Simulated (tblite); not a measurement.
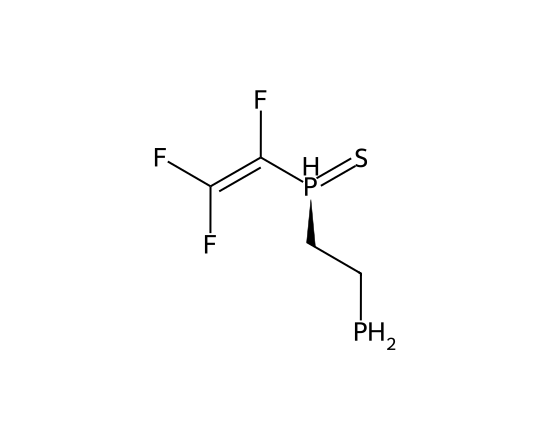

Source: calculation with tblite.

A structural formula.

### Transcribe the drawing into SMILES.

FC(F)=C(F)[P@@H](=S)CCP

### Give the formula, hydrogens included.

C4H7F3P2S.

### An optimisation with GFN2-xTB gave a structure of which point group?

C1.

Cost: the GFN2-xTB harmonic vibrations run behind this (17 atoms in its input) took 0.81 s (wall time) on one thread of Arm Neoverse V2, with a peak memory of 0.18 GiB. The host was shared, so the time is rough.
